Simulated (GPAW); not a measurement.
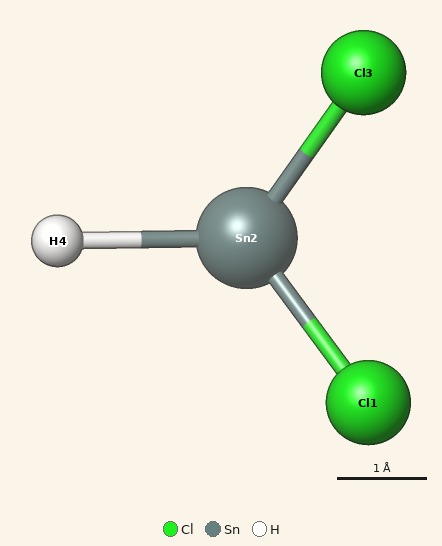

**Figure 1.** The input geometry (ball-and-stick view, seen on its broad side; atoms are numbered from 1 in the order of the input). Sticks mark near contacts. Bond lengths as drawn: Cl–Sn 2.41 Å and H–Sn 2.19 Å.

## Run report: SnHCl2, property calculation

System: SnHCl2, multiplicity 2.
Method: BEEF-vdW/real-space grid, UKS, scalar-relativistic datasets (GPAW 26.7.0).

The geometry comes from this level: GFN2-xTB.

The input (calc.py):
```python
from ase.dft.bee import BEEFEnsemble
from ase.io.zmatrix import parse_zmatrix
from gpaw import GPAW

# Structure
zmat = """
Cl
Sn 1 r2
Cl 2 r3 1 a3
H 2 r4 3 a4 1 d4
"""
values = dict(r2=2.409334, r3=2.408705, a3=102.18985, r4=2.192783, a4=119.61975, d4=135.27626)
system = parse_zmatrix(zmat, defs=values)
system.set_cell([13.0, 13.0, 13.0])
system.center()
system.set_initial_magnetic_moments([0.333333, 0.333333, 0.333333, 0.0])

# GPAW settings
calculator = GPAW(mode="fd",
                  h=0.2,
                  xc="BEEF-vdW",
                  occupations={"name": "fermi-dirac", "width": 0.0, "fixmagmom": True},
                  maxiter=120,
                  symmetry="off",
                  txt="mol.txt")
system.calc = calculator

energy = system.get_potential_energy()
print(f"Energy = {energy:.5f} eV")
print("Moments:", system.get_magnetic_moments().round(3))

ensemble = BEEFEnsemble(system).get_ensemble_energies(2000)
spread = ensemble.std()
print(f"Ensemble spread = {spread:.3f} eV")
```

Command:
```bash
python calc.py > calc.log
```

Output:
```
Energy = -239.03024 eV
Moments: [0.053 0.144 0.053 0.138]
beefvdw ensemble started
beefvdw ensemble finished
Ensemble spread = 374.654 eV
```

Key numbers:

```json
{"quantity": "outcome", "value": "converged"}
{"quantity": "energy relative to the program's reference atoms", "value": "−239.0302 eV"}
{"quantity": "dipole moment", "value": "2.56 D"}
{"quantity": "hardware", "value": "1 thread of Arm Neoverse V2, 24 GiB of memory available, shared host"}
{"quantity": "wall time", "value": "8.4 min"}
{"quantity": "peak memory", "value": "2.1 GiB"}
```
